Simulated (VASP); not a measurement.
# A VASP study of VCrO4 (optB86b-vdW + U): structure first, properties next, part 6 of 8

How well does optB86b-vdW + U reproduce what experiment finds for VCrO4? The cell is relaxed first, and properties follow on it. The start is a cell from a database of measured crystal structures.

VASP 6.6.1; optB86b-vdW, DFT+U (Cr d 4 eV, V d 5 eV), spin-polarised from a ferromagnetic start; plane waves and PAW (V_sv, Cr_pv, O).

Still holding for the runs below: The magnetic state follows from one typed start and may not be the lowest.

So far, gap on the k-mesh (eV): step 2 (full relaxation (optB86b-vdW + U)) 2.12; step 3 (second relaxation) 2.12. The relaxed cell has a, b, c = 5.646, 8.285, 6.103 Å (conventional setting).

### 6. Total and projected DOS (optB86b-vdW + U)

Here the states are counted by energy and projected on the atoms. The mesh is finer than in the run before.

Contents of INCAR:

```
SYSTEM = VCrO4
PREC = Accurate
ENCUT = 520
EDIFF = 1E-06
NELM = 100
ISMEAR = -5
SIGMA = 0.05
LREAL = .FALSE.
ALGO = Normal
GGA = MK
AGGAC = 0
LUSE_VDW = .TRUE.
PARAM1 = 0.1234
PARAM2 = 1
LASPH = .TRUE.
NBANDS = 87
ISPIN = 2
MAGMOM = 0.154 0.154 2.915 2.915 -0.046 -0.046 -0.046 -0.046 -0.035 -0.035 -0.035 -0.035
LDAU = .TRUE.
LDAUTYPE = 2
LDAUL = 2 2 -1
LDAUU = 5 4 0
LDAUJ = 0 0 0
LDAUPRINT = 1
LMAXMIX = 4
LORBIT = 11
LWAVE = .FALSE.
LCHARG = .FALSE.
KPAR = 8
NEDOS = 2001
```

Contents of POSCAR:

```
VCrO4
1.0
    2.8230055340     -4.1427358862      0.0000000000
    2.8230055340      4.1427358862      0.0000000000
    0.0000000000      0.0000000000      6.1030386435
V Cr O
2 2 8
Direct
    0.6412579368      0.3587420632      0.2500000000
    0.3587420632      0.6412579368      0.7500000000
    0.0000000000      0.0000000000      0.0000000000
    0.0000000000      0.0000000000      0.5000000000
    0.7612762714      0.2387237286      0.0269905369
    0.2387237286      0.7612762714      0.5269905369
    0.2387237286      0.7612762714      0.9730094631
    0.7612762714      0.2387237286      0.4730094631
    0.7855612089      0.7478143723      0.2500000000
    0.2144387911      0.2521856277      0.7500000000
    0.7478143723      0.7855612089      0.7500000000
    0.2521856277      0.2144387911      0.2500000000
```

Contents of KPOINTS:

```
Automatic mesh
0
Gamma
6 6 5
0 0 0
```

PAW data sets: V_sv, Cr_pv and O (PBE family, release 64).

On the command line:

```
mpirun -np 8 vasp_std
```

Output:

```text
[banner, memory and clock lines left out]
running    8 mpi-ranks, on    1 nodes
 distrk:  each k-point on    1 cores,    8 groups
 distr:  one band on    1 cores,    1 groups

 POSCAR found type information on POSCAR V CrO
 POSCAR found :  3 types and      12 ions
 [... a notice as in an earlier step ...]

 [... a notice as in an earlier step ...]

 [... a notice as in an earlier step ...]

 LDA part: xc-table for (Slater+PW92), standard interpolation
 POSCAR, INCAR and KPOINTS ok, starting setup
 FFT: planning ... GRIDC
 FFT: planning ... GRID_SOFT
 FFT: planning ... GRID
 WAVECAR not read
 entering main loop
       N       E                     dE             d eps       ncg     rms          rms(c)
DAV:   1     0.129185285796E+04    0.12919E+04   -0.50574E+04 13604   0.120E+03
DAV:   2     0.192820955772E+02   -0.12726E+04   -0.11747E+04 13678   0.399E+02
DAV:   3    -0.917645439811E+02   -0.11105E+03   -0.10806E+03 15050   0.134E+02
DAV:   4    -0.938624689962E+02   -0.20979E+01   -0.20838E+01 15616   0.194E+01
DAV:   5    -0.938838777743E+02   -0.21409E-01   -0.21347E-01 16105   0.201E+00    0.698E+01
DAV:   6    -0.744244232323E+02    0.19459E+02   -0.88741E+01 16107   0.696E+01    0.424E+01
DAV:   7    -0.709043723101E+02    0.35201E+01   -0.67088E+01 14564   0.692E+01    0.354E+01
DAV:   8    -0.658433912347E+02    0.50610E+01   -0.73662E+00 14336   0.159E+01    0.192E+01
DAV:   9    -0.638179912105E+02    0.20254E+01   -0.16825E+00 16773   0.120E+01    0.486E+00
DAV:  10    -0.639136966963E+02   -0.95705E-01   -0.50611E-01 14633   0.290E+00    0.292E+00
DAV:  11    -0.638956430021E+02    0.18054E-01   -0.12249E-01 14241   0.158E+00    0.749E-01
DAV:  12    -0.638961755710E+02   -0.53257E-03   -0.11091E-02 14999   0.633E-01    0.351E-01
DAV:  13    -0.638966040794E+02   -0.42851E-03   -0.33540E-03 14589   0.247E-01    0.205E-01
DAV:  14    -0.638975410883E+02   -0.93701E-03   -0.56160E-04 14608   0.102E-01    0.122E-01
DAV:  15    -0.638976783547E+02   -0.13727E-03   -0.12583E-04 14654   0.480E-02    0.673E-02
DAV:  16    -0.638977911468E+02   -0.11279E-03   -0.10737E-04 14515   0.462E-02    0.265E-02
DAV:  17    -0.638978068580E+02   -0.15711E-04   -0.25725E-05 14177   0.224E-02    0.213E-02
DAV:  18    -0.638978091329E+02   -0.22749E-05   -0.95915E-06 13802   0.185E-02    0.106E-02
DAV:  19    -0.638978107950E+02   -0.16621E-05   -0.39713E-06 11620   0.682E-03    0.561E-03
DAV:  20    -0.638978113180E+02   -0.52303E-06   -0.71668E-07  7937   0.393E-03
   1 F= -.63897811E+02 E0= -.63897811E+02  d E =0.000000E+00  mag=     6.0000
```

Run time: 5.7 min. Hardware: 8 MPI ranks of AMD EPYC 7R43, shared host; peak memory 9.4 GiB; 45 min of CPU time.

OUTCAR, selected parts (step 6):

```text
   k-points           NKPTS =     39   k-points in BZ     NKDIM =     39   number of bands    NBANDS=     87

   NELECT =      98.0000    total number of electrons

atom =   1  type =  1  l = 2

 onsite density matrix

spin component  1

  0.3267 -0.0000  0.0000  0.0000 -0.0000
 -0.0000  0.4517  0.0000  0.0000 -0.0000
  0.0000  0.0000  0.3032  0.0000 -0.0731
  0.0000  0.0000  0.0000  0.2513  0.0000
 -0.0000 -0.0000 -0.0731  0.0000  0.2951

spin component  2

  0.3000 -0.0000  0.0000  0.0000  0.0000
 -0.0000  0.4227  0.0000  0.0000  0.0000
  0.0000  0.0000  0.3018  0.0000 -0.0661
  0.0000  0.0000  0.0000  0.2073  0.0000
  0.0000  0.0000 -0.0661  0.0000  0.2470

 occupancies and eigenvectors

  o =  0.2028  v =  0.0000  0.0000  0.0000  0.0000  0.0000  0.0000 -0.0000 -0.5555  0.0000 -0.8315      0.0000  0.0000  0.0000  0.0000  0.0000  0.0000  0.0000  0.0000  0.0000  0.0000
  o =  0.2073  v =  0.0000  0.0000  0.0000  0.0000  0.0000  0.0000 -0.0000 -0.0000 -1.0000 -0.0000      0.0000  0.0000  0.0000  0.0000  0.0000  0.0000  0.0000  0.0000  0.0000  0.0000
  o =  0.2259  v =  0.0000  0.0000  0.6875 -0.0000  0.7262  0.0000  0.0000  0.0000  0.0000  0.0000      0.0000  0.0000  0.0000  0.0000  0.0000  0.0000  0.0000  0.0000  0.0000  0.0000
  o =  0.2513  v =  0.0000 -0.0000  0.0000  1.0000  0.0000  0.0000  0.0000  0.0000  0.0000  0.0000      0.0000  0.0000  0.0000  0.0000  0.0000  0.0000  0.0000  0.0000  0.0000  0.0000
  o =  0.3000  v =  0.0000  0.0000  0.0000  0.0000  0.0000  1.0000  0.0000  0.0000  0.0000  0.0000      0.0000  0.0000  0.0000  0.0000  0.0000  0.0000  0.0000  0.0000  0.0000  0.0000
  o =  0.3267  v =  1.0000  0.0000  0.0000  0.0000  0.0000  0.0000  0.0000  0.0000  0.0000  0.0000      0.0000  0.0000  0.0000  0.0000  0.0000  0.0000  0.0000  0.0000  0.0000  0.0000
  o =  0.3459  v =  0.0000  0.0000  0.0000  0.0000  0.0000  0.0000 -0.0000 -0.8315  0.0000  0.5555      0.0000  0.0000  0.0000  0.0000  0.0000  0.0000  0.0000  0.0000  0.0000  0.0000
  o =  0.3724  v =  0.0000 -0.0000 -0.7262  0.0000  0.6875  0.0000  0.0000  0.0000  0.0000  0.0000      0.0000  0.0000  0.0000  0.0000  0.0000  0.0000  0.0000  0.0000  0.0000  0.0000
  o =  0.4227  v =  0.0000  0.0000  0.0000  0.0000  0.0000  0.0000 -1.0000  0.0000  0.0000  0.0000      0.0000  0.0000  0.0000  0.0000  0.0000  0.0000  0.0000  0.0000  0.0000  0.0000
  o =  0.4517  v =  0.0000 -1.0000  0.0000  0.0000 -0.0000  0.0000  0.0000  0.0000  0.0000  0.0000      0.0000  0.0000  0.0000  0.0000  0.0000  0.0000  0.0000  0.0000  0.0000  0.0000

atom =   2  type =  1  l = 2

 onsite density matrix

spin component  1

spin component  2

  0.3000 -0.0000  0.0000 -0.0000  0.0000
 -0.0000  0.4227  0.0000  0.0000  0.0000
  0.0000  0.0000  0.3018  0.0000 -0.0661
 -0.0000  0.0000  0.0000  0.2073  0.0000
  0.0000  0.0000 -0.0661  0.0000  0.2470

 occupancies and eigenvectors

  o =  0.2028  v =  0.0000  0.0000  0.0000  0.0000  0.0000  0.0000 -0.0000  0.5555  0.0000  0.8315      0.0000  0.0000  0.0000  0.0000  0.0000  0.0000  0.0000  0.0000  0.0000  0.0000
  o =  0.2073  v =  0.0000  0.0000  0.0000  0.0000  0.0000  0.0000 -0.0000 -0.0000  1.0000 -0.0000      0.0000  0.0000  0.0000  0.0000  0.0000  0.0000  0.0000  0.0000  0.0000  0.0000
  o =  0.2259  v =  0.0000 -0.0000  0.6875 -0.0000  0.7262  0.0000  0.0000  0.0000  0.0000  0.0000      0.0000  0.0000  0.0000  0.0000  0.0000  0.0000  0.0000  0.0000  0.0000  0.0000
  o =  0.2513  v =  0.0000  0.0000  0.0000  1.0000  0.0000  0.0000  0.0000  0.0000  0.0000  0.0000      0.0000  0.0000  0.0000  0.0000  0.0000  0.0000  0.0000  0.0000  0.0000  0.0000
  o =  0.3000  v =  0.0000  0.0000  0.0000  0.0000  0.0000  1.0000  0.0000  0.0000  0.0000  0.0000      0.0000  0.0000  0.0000  0.0000  0.0000  0.0000  0.0000  0.0000  0.0000  0.0000
  o =  0.3267  v =  1.0000  0.0000  0.0000  0.0000  0.0000  0.0000  0.0000  0.0000  0.0000  0.0000      0.0000  0.0000  0.0000  0.0000  0.0000  0.0000  0.0000  0.0000  0.0000  0.0000
[...]
0.0000 -0.1124 -0.2822  0.0000  0.4944

spin component  2

 occupancies and eigenvectors

  o =  0.0383  v =  0.0000  0.0000  0.0000  0.0000  0.0000 -0.0000  0.2603 -0.8356  0.0000  0.4837      0.0000  0.0000  0.0000  0.0000  0.0000  0.0000  0.0000  0.0000  0.0000  0.0000
  o =  0.0457  v =  0.0000  0.0000  0.0000  0.0000  0.0000 -0.9901  0.0000  0.0000  0.1405 -0.0000      0.0000  0.0000  0.0000  0.0000  0.0000  0.0000  0.0000  0.0000  0.0000  0.0000
  o =  0.0498  v =  0.0000  0.0000  0.0000  0.0000  0.0000 -0.0000 -0.9409 -0.1071  0.0000  0.3214      0.0000  0.0000  0.0000  0.0000  0.0000  0.0000  0.0000  0.0000  0.0000  0.0000
  o =  0.1938  v =  0.0000  0.0000  0.0000  0.0000  0.0000 -0.1405  0.0000 -0.0000 -0.9901 -0.0000      0.0000  0.0000  0.0000  0.0000  0.0000  0.0000  0.0000  0.0000  0.0000  0.0000
  o =  0.2012  v =  0.0000  0.0000  0.0000  0.0000  0.0000 -0.0000  0.2167  0.5388 -0.0000  0.8141      0.0000  0.0000  0.0000  0.0000  0.0000  0.0000  0.0000  0.0000  0.0000  0.0000
  o =  0.2803  v = -0.1353  0.0000  0.0000 -0.9908  0.0000  0.0000  0.0000  0.0000  0.0000  0.0000      0.0000  0.0000  0.0000  0.0000  0.0000  0.0000  0.0000  0.0000  0.0000  0.0000
  o =  0.2916  v =  0.0000 -0.2050 -0.5159  0.0000 -0.8318  0.0000  0.0000  0.0000  0.0000  0.0000      0.0000  0.0000  0.0000  0.0000  0.0000  0.0000  0.0000  0.0000  0.0000  0.0000
  o =  0.9434  v = -0.9908  0.0000  0.0000  0.1353  0.0000  0.0000  0.0000  0.0000  0.0000  0.0000      0.0000  0.0000  0.0000  0.0000  0.0000  0.0000  0.0000  0.0000  0.0000  0.0000
  o =  0.9448  v =  0.0000 -0.8984  0.4364  0.0000 -0.0492  0.0000  0.0000  0.0000  0.0000  0.0000      0.0000  0.0000  0.0000  0.0000  0.0000  0.0000  0.0000  0.0000  0.0000  0.0000
  o =  0.9496  v =  0.0000 -0.3883 -0.7372  0.0000  0.5530  0.0000  0.0000  0.0000  0.0000  0.0000      0.0000  0.0000  0.0000  0.0000  0.0000  0.0000  0.0000  0.0000  0.0000  0.0000

 E-fermi :   2.6793

 spin component 1
 k-point     1 :       0.0000    0.0000    0.0000
  band No.  band energies     occupation
    ...
     48       1.4991      1.00000
     49       1.5176      1.00000
     50       1.6566      1.00000
     51       1.8458      1.00000
     52       2.4288      1.00000
     53       4.7956      0.00000
     54       5.2499      0.00000
     55       5.4661      0.00000
     56       5.6562      0.00000
     57       6.0965      0.00000
    ...

 k-point     2 :       0.1667    0.0000    0.0000
  band No.  band energies     occupation
    ...
     48       1.5205      1.00000
     49       1.6793      1.00000
     50       1.6812      1.00000
     51       2.1340      1.00000
     52       2.3136      1.00000
     53       4.8390      0.00000
     54       5.3317      0.00000
     55       5.5238      0.00000
     56       5.7503      0.00000
     57       5.8480      0.00000
    ...

Total vdW correction in eV:     18.8362983

  Total        0.0144283      0.0937371      0.1042276      0.0000000      0.0000000      0.0000000
  in kB        0.1619383      1.0520754      1.1698174      0.0000000      0.0000000      0.0000000
  external PRESSURE =       0.7946104 kB  Pullay stress =       0.0000000 kB

 POSITION                                       TOTAL-FORCE (eV/Angst)
 -----------------------------------------------------------------------------------
      2.82301     -1.17039      1.52576        -0.000000      0.008975      0.000000
      2.82301      1.17039      4.57728        -0.000000     -0.008975     -0.000000
      0.00000      0.00000      0.00000        -0.000000      0.000000      0.000000
      0.00000      0.00000      3.05152        -0.000000      0.000000      0.000000
      2.82301     -2.16480      0.16472        -0.000000     -0.002484      0.000252
      2.82301      2.16480      3.21624        -0.000000      0.002484      0.000252
      2.82301      2.16480      5.93831        -0.000000      0.002484     -0.000252
      2.82301     -2.16480      2.88680        -0.000000     -0.002484     -0.000252
      4.32873     -0.15638      1.52576        -0.005143      0.007650      0.000000
      1.31728      0.15638      4.57728         0.005143     -0.007650      0.000000
      4.32873      0.15638      4.57728        -0.005143     -0.007650      0.000000
      1.31728     -0.15638      1.52576         0.005143      0.007650      0.000000
 -----------------------------------------------------------------------------------
    total drift:                                0.000000      0.000000     -0.000000

  FREE ENERGIE OF THE ION-ELECTRON SYSTEM (eV)
  ---------------------------------------------------
  free  energy   TOTEN  =       -63.8978113180 eV

  energy  without entropy=      -63.8978113180  energy(sigma->0) =      -63.89781132

Total vdW correction in eV:     18.8362884

[... 12 parts as in an earlier step ...]

[... 12 further parts left out ...]
```

This step gave:

| Quantity | Value |
| --- | --- |
| irreducible k-points | 39 |
| free energy (TOTEN) | -63.8978 eV |
| Fermi energy | 2.679 eV |
| pressure | 0.07946 GPa |

The density of states has structure finer than the step of the table below, so its rows give means over 1 eV, whole bins alone (the curve runs from -12.0 to 3.60 eV). Peaks (eV: height): total up -4.9: 9.18, -4.3: 8.95, -1.7: 9.64, -1.3: 10.7; total down -4.1: 12.1, -1.3: 10.6, 3.1: 11.5, 3.3: 10.4; O p up -4.9: 3.77, -4.4: 3.93, -1.7: 4.71, -1.3: 4.34; O p down -4.1: 6.23, -3.8: 4.74, -1.8: 5.92, -1.3: 7.02; Cr d up -1.7: 2.12, -1.3: 3.84, -0.8: 3.14, 2.9: 2.63.

States under -12.0 eV and over 3.6 eV are left out. The density of states by energy, zero at the valence-band top; means over each step; 7 of 14 lines; values in states/eV/cell:

```csv
energy (eV),total up,total down,O p up,O p down,Cr d up,Cr d down,V d up
-7,0,0,0,0,0,0,0
-6,0.454,0,0.181,0,0.103,0,0.0412
-5,4.15,1.97,1.74,0.993,0.724,0.0313,0.541
-4,6.52,7.18,2.98,3.71,1.15,0.448,0.863
-3,4.85,5.00,2.27,2.82,0.971,0.249,0.546
-2,5.89,5.34,2.86,3.35,1.12,0.152,0.541
-1,6.73,4.49,2.96,3.05,2.16,0.0723,0.355
0,1.36,0,0.595,0,0.506,0,0.0342
1,0,0,0,0,0,0,0
2,0.638,0,0.0412,0,0.268,0,0.265
3,5.48,4.71,0.880,0.536,1.34,0.749,2.57
```

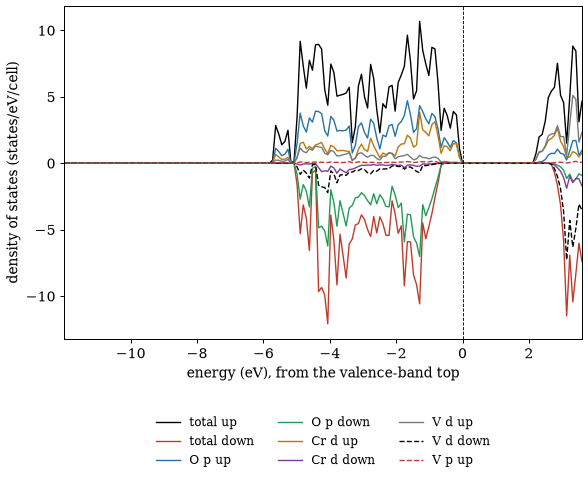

Density of states against energy. Down spins are drawn negative.

The gap on this mesh is 2.12 eV. In the top eV of the valence band the largest shares in the PAW spheres are O p 48 % and Cr d 30 %. The rest lies in smaller channels or between the spheres.

(Continued in part 7 of 8.)

[Lines on the potential files, build, host, timing and source positions are cut from VASP's logs without a mark.]

[Logs are printed without paths, hosts, clocks, repeated set-up lines and the standing remarks that a program may print on its own settings, such as how far it seeks lower states.]

[Hosts, paths, dates, database ids (printed as entryN), source tags and the programs' standing remarks are cut or masked in the printed files.]

[A measured line is paired with the nearest computed mode of its activity, which favours agreement.]

[In band tables of VASP the shares of atoms and orbitals are scaled to a sum of 1 inside the atoms' spheres.]
